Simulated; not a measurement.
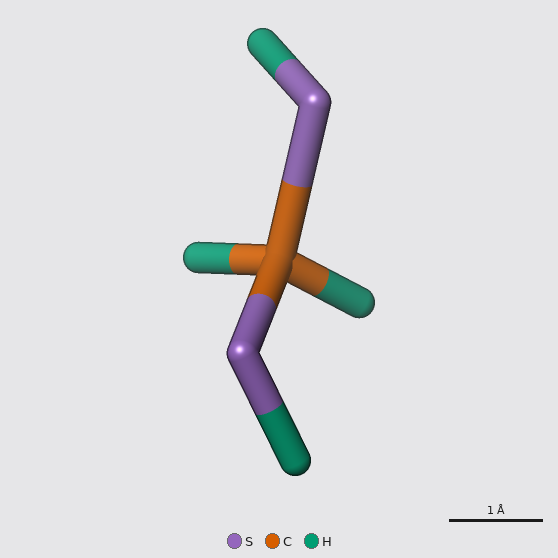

The structure as it stands in the input.

Input file:

```yaml
crystal:
  periodic: [false, false, false]
  atoms:
    - {symbol: S, position_ang: [-1.068146, 0.695497, -1.159841]}
    - {symbol: C, position_ang: [-0.065089, -0.151151, 0.126207]}
    - {symbol: S, position_ang: [1.618685, 0.584223, 0.094820]}
    - {symbol: H, position_ang: [-2.236305, 0.685226, -0.456813]}
    - {symbol: H, position_ang: [0.007010, -1.235880, -0.083013]}
    - {symbol: H, position_ang: [-0.540000, -0.002695, 1.115162]}
    - {symbol: H, position_ang: [2.283845, -0.575219, 0.363479]}
basis:
  gaussian: {orbitals: def2-TZVP}
hamiltonian: {xc: pbe0, dispersion: d4}
relax: {f_tol: 0.005, max_steps: 200}
```

It was started with:

```sh
dft run in.yaml --threads 2 --pin off --events-out ev --progress --plain --max-ram 4352MiB
```

Result (its end):

```
mean field -22764.91806884 eV, -836.5953084141 hartree, gradient 1.5e-5 eV, S^2 0.000000; 1 other end points of the search recorded, 0 dependent functions left out
the calculation of the forces begins
reference -22764.91809274 eV, -836.5953092925 hartree; 21, 21 occupied and 108, 108 virtual orbitals, 898 factors
Total energy: -22765.03513573 eV, -836.5996105431 hartree
Atom 0 at    -1.053057     0.721916    -1.120872 Å, force    -0.000121    -0.000861     0.001140 eV/Å
Atom 1 at    -0.063602    -0.147643     0.123360 Å, force     0.000759     0.001781    -0.001476 eV/Å
Atom 2 at     1.603805     0.558355     0.055546 Å, force    -0.000733    -0.001124     0.000502 eV/Å
Atom 3 at    -2.222409     0.638814    -0.465804 Å, force    -0.000188     0.000256    -0.000358 eV/Å
Atom 4 at    -0.015386    -1.211624    -0.100579 Å, force     0.000355    -0.001084    -0.000787 eV/Å
Atom 5 at    -0.504223     0.004242     1.106884 Å, force    -0.000485     0.000784     0.001030 eV/Å
Atom 6 at     2.254873    -0.564059     0.401467 Å, force     0.000414     0.000249    -0.000052 eV/Å
Dipole moment:    -0.158954    -0.369788     0.307573 e Å
```

Run time: the PBE0-D4/def2-TZVP run behind this (7 atoms in its input) took 8 s of wall time on 2 threads of Intel Xeon 6975P-C. The host was shared, and the program was a development build.
